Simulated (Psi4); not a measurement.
**Single-point calculation, with input and output: CCl$_{2}$NSi**

- system: CCl$_{2}$NSi, multiplicity 2, SMILES N#C[Si](Cl)Cl
- method: MP2/def2-SVP, UHF (Psi4 1.11)

The geometry comes from this level: PBE0-D4/def2-TZVP.

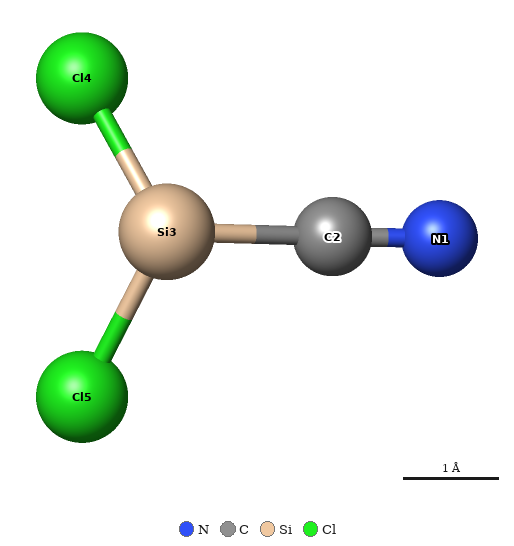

**Figure 1.** The structure as given in the input (ball-and-stick view, seen on its broad side; atoms are numbered from 1 in the order of the input). Bond lengths as drawn: Cl–Si 2.03 Å, C–N 1.15 Å and C–Si 1.84 Å.

## The input (job.py)
```python
import psi4

psi4.set_memory('1600 MB')
psi4.set_num_threads(1)
psi4.set_output_file('psi4.out', False)

m = psi4.geometry("""
0 2
N      1.201600    -1.321300     1.493500
C      0.679800    -0.711000     0.665600
Si    -0.019800     0.182100    -0.779800
Cl    -1.952900    -0.397300    -0.997900
Cl     0.141100     2.173800    -0.422800
symmetry c1
""")

psi4.set_options({
    'basis': 'def2-SVP',
    'reference': 'uhf',
    'scf_type': 'df',
    'num_frozen_docc': 17,
    'orbital_optimizer_package': 'ooo',
})

e, wfn = psi4.energy("mp2", return_wfn=True)
print('E =', round(e, 9))
for k, v in sorted(psi4.core.scalar_variables().items()):
    print(f'{k:45s} {v:18.10f}')
```

Machine: 1 thread of Intel Xeon (Sapphire Rapids), 64 GiB of memory available, shared host.

Launch command:
```bash
python job.py
```

## What the program printed
```
Psi4 1.11 release

   => Loading Basis Set <=

    Name: DEF2-SVP
    Role: ORBITAL
    Keyword: BASIS

         ---------------------------------------------------------
                                   SCF
                              UHF Reference
                        1 Threads,   1525 MiB Core
         ---------------------------------------------------------

  ==> Geometry <==

    Molecular point group: c1
    Full point group: C1

    Geometry (in Angstrom), charge = 0, multiplicity = 2:

       Center              X                  Y                   Z               Mass
    ------------   -----------------  -----------------  -----------------  -----------------
         N            1.515734420317    -1.645567651153     1.837243171978    14.003074004430
         C            0.993934420317    -1.035267651153     1.009343171978    12.000000000000
         SI           0.294334420317    -0.142167651153    -0.436056828022    27.976926534650
         CL          -1.638765579683    -0.721567651153    -0.654156828022    34.968852682000
         CL           0.455234420317     1.849532348847    -0.079056828022    34.968852682000

  Running in c1 symmetry.

  Rotational constants: A =      0.08061  B =      0.07707  C =      0.04155 [cm^-1]
  Rotational constants: A =   2416.69966  B =   2310.36912  C =   1245.73887 [MHz]
  Nuclear repulsion =  295.386725315522369

  Charge       = 0
  Multiplicity = 2
  Electrons    = 61
  Nalpha       = 31
  Nbeta        = 30

  ==> Algorithm <==

  SCF Algorithm Type is DF.
  DIIS enabled.
  MOM disabled.
  Fractional occupation disabled.
  Guess Type is SAD.
  Energy threshold   = 1.00e-08
  Density threshold  = 1.00e-08
  Integral threshold = 1.00e-12

  ==> Primary Basis <==

  Basis Set: DEF2-SVP
    Blend: DEF2-SVP
    Number of shells: 36
    Number of basis functions: 82
    Number of Cartesian functions: 87
    Spherical Harmonics?: true
    Max angular momentum: 2

   => Loading Basis Set <=

    Name: (DEF2-SVP AUX)
    Role: JKFIT
    Keyword: DF_BASIS_SCF

  ==> Integral Setup <==

  DFHelper Memory: AOs need 0.029 GiB; user supplied 1.118 GiB.
  SCF_SUBTYPE=INCORE selected. In-core MEM_DF algorithm will be used.
  Using in-core AOs.

  ==> MemDFJK: Density-Fitted J/K Matrices <==

    J tasked:                   Yes
    K tasked:                   Yes
    wK tasked:                   No
    Memory [MiB]:              1144
    Algorithm:                 Core
    Schwarz Cutoff:           1E-12
    Mask sparsity (%):       5.1755
    Fitting Condition:        1E-10

   => Auxiliary Basis Set <=

  Basis Set: (DEF2-SVP AUX)
    Blend: DEF2-UNIVERSAL-JKFIT
    Number of shells: 164
    Number of basis functions: 536
    Number of Cartesian functions: 647
    Spherical Harmonics?: true
    Max angular momentum: 4

  Minimum eigenvalue in the overlap matrix is 4.0829369508E-03.
  Reciprocal condition number of the overlap matrix is 1.0492221228E-03.
    Using symmetric orthogonalization.

  ==> Pre-Iterations <==

  SCF Guess: Superposition of Atomic Densities via on-the-fly atomic UHF (no occupation information).

   -------------------------
    Irrep   Nso     Nmo
   -------------------------
     A         82      82
   -------------------------
    Total      82      82
   -------------------------

  ==> Iterations <==

                           Total Energy        Delta E     RMS |[F,P]|

   @DF-UHF iter SAD: -1299.04431704240369   -1.29904e+03   0.00000e+00
   @DF-UHF iter   1: -1299.72075103493785   -1.29972e+03   4.94572e-03 ADIIS+DIIS
   @DF-UHF iter   2: -1299.78457418389712   -6.38231e-02   4.40315e-03 EDIIS+DIIS
   @DF-UHF iter   3: -1299.84778739075227   -6.32132e-02   7.08257e-04 ADIIS+DIIS
   @DF-UHF iter   4: -1299.85265704051858   -4.86965e-03   3.36465e-04 ADIIS+DIIS
   @DF-UHF iter   5: -1299.85384987594875   -1.19284e-03   1.12602e-04 ADIIS+DIIS
   @DF-UHF iter   6: -1299.85406945520094   -2.19579e-04   5.13378e-05 DIIS
   @DF-UHF iter   7: -1299.85411521788569   -4.57627e-05   2.98307e-05 DIIS
   @DF-UHF iter   8: -1299.85413417050199   -1.89526e-05   2.19095e-05 DIIS
   @DF-UHF iter   9: -1299.85414435158077   -1.01811e-05   1.94969e-05 DIIS
   @DF-UHF iter  10: -1299.85415361757919   -9.26600e-06   1.81101e-05 DIIS
   @DF-UHF iter  11: -1299.85416409752884   -1.04799e-05   1.70291e-05 DIIS
   @DF-UHF iter  12: -1299.85418002616530   -1.59286e-05   1.54130e-05 DIIS
   @DF-UHF iter  13: -1299.85420540012638   -2.53740e-05   1.26020e-05 DIIS
   @DF-UHF iter  14: -1299.85422876992402   -2.33698e-05   9.36750e-06 DIIS
   @DF-UHF iter  15: -1299.85423935856193   -1.05886e-05   6.94322e-06 DIIS
   @DF-UHF iter  16: -1299.85424405860522   -4.70004e-06   4.98441e-06 DIIS
   @DF-UHF iter  17: -1299.85424624826419   -2.18966e-06   3.36102e-06 DIIS
   @DF-UHF iter  18: -1299.85424718881973   -9.40556e-07   1.78243e-06 DIIS
   @DF-UHF iter  19: -1299.85424739269183   -2.03872e-07   7.73468e-07 DIIS
   @DF-UHF iter  20: -1299.85424741328711   -2.05953e-08   3.44239e-07 DIIS
   @DF-UHF iter  21: -1299.85424741563224   -2.34513e-09   1.29998e-07 DIIS
   @DF-UHF iter  22: -1299.85424741587667   -2.44427e-10   6.29182e-08 DIIS
   @DF-UHF iter  23: -1299.85424741592556   -4.88853e-11   3.37825e-08 DIIS
   @DF-UHF iter  24: -1299.85424741594375   -1.81899e-11   1.65464e-08 DIIS
   @DF-UHF iter  25: -1299.85424741594602   -2.27374e-12   8.64048e-09 Converged
  Energy and wave function converged.

  ==> Post-Iterations <==

   @Spin Contamination Metric:   2.849925878E-02
   @S^2 Expected:                7.500000000E-01
   @S^2 Observed:                7.784992588E-01
   @S   Expected:                5.000000000E-01
   @S   Observed:                5.000000000E-01

    Orbital Energies [Eh]
    ---------------------

    Alpha Occupied:

       1A   -104.828684     2A   -104.828629     3A    -68.895952
       4A    -15.616769     5A    -11.281955     6A    -10.593384
       7A    -10.593382     8A     -8.068931     9A     -8.068926
      10A     -8.065348    11A     -8.065343    12A     -8.064709
      13A     -8.064706    14A     -6.261425    15A     -4.375318
      16A     -4.368468    17A     -4.367777    18A     -1.241157
      19A     -1.157122    20A     -1.127409    21A     -0.813554
      22A     -0.651561    23A     -0.593190    24A     -0.587950
      25A     -0.560113    26A     -0.521953    27A     -0.521478
      28A     -0.504130    29A     -0.499681    30A     -0.487096
      31A     -0.387817

    Alpha Virtual:

      32A      0.086748    33A      0.091422    34A      0.183385
      35A      0.198761    36A      0.236725    37A      0.248558
      38A      0.364029    39A      0.458686    40A      0.489506
      41A      0.542422    42A      0.577621    43A      0.628610
      44A      0.659899    45A      0.675799    46A      0.744583
      47A      0.746990    48A      0.782975    49A      0.786170
      50A      0.837876    51A      0.866722    52A      0.894979
      53A      0.988202    54A      0.995599    55A      0.996034
      56A      0.997772    57A      1.029389    58A      1.050965
      59A      1.056402    60A      1.061758    61A      1.108920
      62A      1.120469    63A      1.164729    64A      1.203972
      65A      1.206759    66A      1.222597    67A      1.233886
      68A      1.261688    69A      1.320197    70A      1.452797
      71A      1.608100    72A      1.618051    73A      1.882058
      74A      1.883282    75A      1.987936    76A      1.988016
      77A      2.565072    78A      2.565327    79A      2.968065
      80A      3.211243    81A      3.212017    82A      3.699984

    Beta Occupied:

       1A   -104.827487     2A   -104.827433     3A    -68.888944
       4A    -15.608208     5A    -11.285631     6A    -10.592090
       7A    -10.592087     8A     -8.066199     9A     -8.066196
      10A     -8.064138    11A     -8.064134    12A     -8.062707
      13A     -8.062705    14A     -6.250028    15A     -4.363952
      16A     -4.362923    17A     -4.354301    18A     -1.225837
      19A     -1.146464    20A     -1.118121    21A     -0.791407
      22A     -0.633604    23A     -0.581752    24A     -0.574490
      25A     -0.530446    26A     -0.513934    27A     -0.510249
      28A     -0.491137    29A     -0.489568    30A     -0.482644

    Beta Virtual:

      31A      0.000476    32A      0.109314    33A      0.126653
      34A      0.198690    35A      0.216253    36A      0.260270
      37A      0.271742    38A      0.375387    39A      0.464740
      40A      0.530011    41A      0.582113    42A      0.592516
      43A      0.654726    44A      0.685776    45A      0.688628
      46A      0.741964    47A      0.750622    48A      0.794137
      49A      0.795924    50A      0.842855    51A      0.871746
      52A      0.900672    53A      0.992441    54A      0.999958
      55A      1.002904    56A      1.005859    57A      1.033975
      58A      1.062930    59A      1.066821    60A      1.071365
      61A      1.127408    62A      1.133592    63A      1.174747
      64A      1.206129    65A      1.216404    66A      1.226643
      67A      1.243143    68A      1.269238    69A      1.326256
      70A      1.460165    71A      1.613212    72A      1.622821
      73A      1.870619    74A      1.871989    75A      1.990347
      76A      1.993109    77A      2.585644    78A      2.585896
      79A      2.972172    80A      3.217406    81A      3.220359
      82A      3.705517

    Final Occupation by Irrep:
              A
    DOCC [    30 ]
    SOCC [     1 ]
    NA   [    31 ]
    NB   [    30 ]

  @DF-UHF Final Energy: -1299.85424741594807

   => Energetics <=

    Nuclear Repulsion Energy =            295.3867253155223693
    One-Electron Energy =               -2382.9892140187621408
    Two-Electron Energy =                 787.7482412872921032
    Total Energy =                      -1299.8542474159478388

  UHF NO Occupations:
  HONO-2 :   29  A 1.9973124
  HONO-1 :   30  A 1.9899918
  HONO-0 :   31  A 1.0000000
  LUNO+0 :   32  A 0.0100082
  LUNO+1 :   33  A 0.0026876
  LUNO+2 :   34  A 0.0009797
  LUNO+3 :   35  A 0.0002148

Computation Completed

Properties will be evaluated at   0.000000,   0.000000,   0.000000 [a0]

Properties computed using the SCF density matrix

 Multipole Moments:

 ------------------------------------------------------------------------------------
     Multipole            Electronic (a.u.)      Nuclear  (a.u.)        Total (a.u.)
 ------------------------------------------------------------------------------------

 L = 1.  Multiply by 2.5417464519 to convert [e a0] to [Debye]
 Dipole X            :         -1.2703273            1.0854580           -0.1848693
 Dipole Y            :          1.3932704           -1.0308961            0.3623744
 Dipole Z            :         -1.6031440            0.6563652           -0.9467788
 Magnitude           :                                                    1.0304766

 ------------------------------------------------------------------------------------

	total time  =          3 seconds =       0.05 minutes

  //>>>>>>>>>>>>>>>>>>>>>>>>>>>>>>>>>>>//
  //               DFMP2               //
  //<<<<<<<<<<<<<<<<<<<<<<<<<<<<<<<<<<<//

   => Loading Basis Set <=

    Name: (DEF2-SVP AUX)
    Role: RIFIT
    Keyword: DF_BASIS_MP2

	 --------------------------------------------------------
	                          DF-MP2
	      2nd-Order Density-Fitted Moller-Plesset Theory
	              UMP2 Wavefunction,   1 Threads

	 --------------------------------------------------------

	 --------------------------------------------------------
	                 NBF =    82, NAUX =   282
	 --------------------------------------------------------
	   CLASS    FOCC     OCC    AOCC    AVIR     VIR    FVIR
	   ALPHA      17      31      14      51      51       0
	    BETA      17      30      13      52      52       0
	 --------------------------------------------------------

	-----------------------------------------------------------
	 ==================> DF-MP2 Energies <====================
	-----------------------------------------------------------
	 Reference Energy          =   -1299.8542474159480662 [Eh]
	 Singles Energy            =      -0.0000000000000000 [Eh]
	 Same-Spin Energy          =      -0.1653092751210421 [Eh]
	 Opposite-Spin Energy      =      -0.4407741177213725 [Eh]
	 Correlation Energy        =      -0.6060833928424145 [Eh]
	 Total Energy              =   -1300.4603308087905589 [Eh]
	-----------------------------------------------------------
	 ================> DF-SCS-MP2 Energies <==================
	-----------------------------------------------------------
	 SCS Same-Spin Scale       =       0.3333333333333333 [-]
	 SCS Opposite-Spin Scale   =       1.2000000000000000 [-]
	 SCS Same-Spin Energy      =      -0.0551030917070140 [Eh]
	 SCS Opposite-Spin Energy  =      -0.5289289412656469 [Eh]
	 SCS Correlation Energy    =      -0.5840320329726609 [Eh]
	 SCS Total Energy          =   -1300.4382794489206390 [Eh]
	-----------------------------------------------------------

	total time  =          0 seconds =       0.00 minutes
```

## Standard output
```
E = -1300.460330809
CURRENT CORRELATION ENERGY                         -0.6060833928
CURRENT ENERGY                                  -1300.4603308088
CURRENT REFERENCE ENERGY                        -1299.8542474159
CUSTOM SCS-MP2 CORRELATION ENERGY                  -0.5840320330
CUSTOM SCS-MP2 TOTAL ENERGY                     -1300.4382794489
HF KINETIC ENERGY                                1299.4735212806
HF POTENTIAL ENERGY                             -2599.3277686966
HF TOTAL ENERGY                                 -1299.8542474159
HF VIRIAL RATIO                                     2.0002929849
MP2 CORRELATION ENERGY                             -0.6060833928
MP2 DOUBLES ENERGY                                 -0.6060833928
MP2 OPPOSITE-SPIN CORRELATION ENERGY               -0.4407741177
MP2 SAME-SPIN CORRELATION ENERGY                   -0.1653092751
MP2 SINGLES ENERGY                                 -0.0000000000
MP2 TOTAL ENERGY                                -1300.4603308088
NUCLEAR REPULSION ENERGY                          295.3867253155
ONE-ELECTRON ENERGY                             -2382.9892140188
SCF ITERATION ENERGY                            -1299.8542474159
SCF ITERATIONS                                     25.0000000000
SCF TOTAL ENERGY                                -1299.8542474159
SCS-MP2 CORRELATION ENERGY                         -0.5840320330
SCS-MP2 TOTAL ENERGY                            -1300.4382794489
TWO-ELECTRON ENERGY                               787.7482412873
```

## Summary

| quantity | value |
| --- | --- |
| outcome | converged |
| total energy | −1300.460331 hartree |
| SCF energy | −1299.854247 hartree |
| MP2 energy | −1300.460331 hartree |
| correlation energy | −0.606083 hartree |
| basis functions | 82 |
| ⟨S²⟩ | 0.778 |
| wall time | 5.1 s |
| peak memory | 0.2 GiB |
